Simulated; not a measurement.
# Structure: 1T-CdCl₂ monolayer

1T-CdCl₂ monolayer; a = 3.848 Å in the plane. The picture shows the structure after relaxing cell and atoms with PBE with D3(BJ) dispersion.

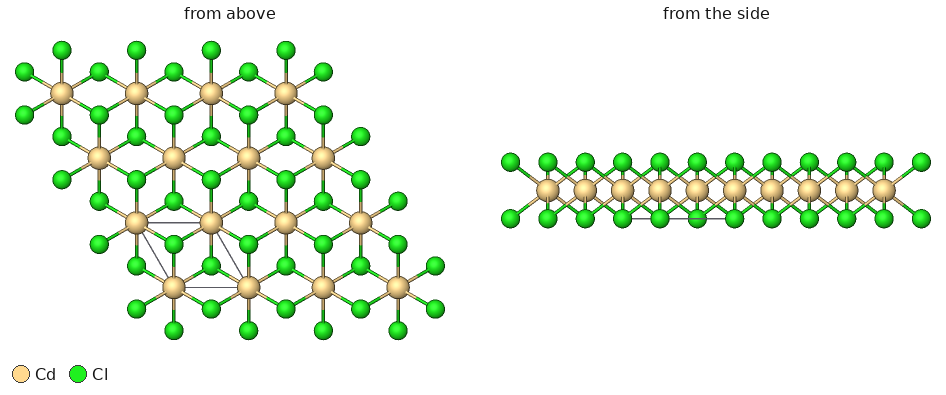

From bottom to top the planes hold Cl, Cd, Cl, and the layer measures 2.91 Å from the lowest to the highest nuclei. Each Cd has six Cl neighbours, 2.66 Å away, at the corners of an octahedron. Seen from above, the upper and lower neighbours of Cd show at different places, turned by about 60°, which tells the octahedron from a prism.

The run (cell relaxation, PBE-D3(BJ), CdCl2, 3 atoms, k-mesh 12×12×1, cutoff 420 eV) took 41 s on 2 threads of Arm Neoverse V1, shared host.
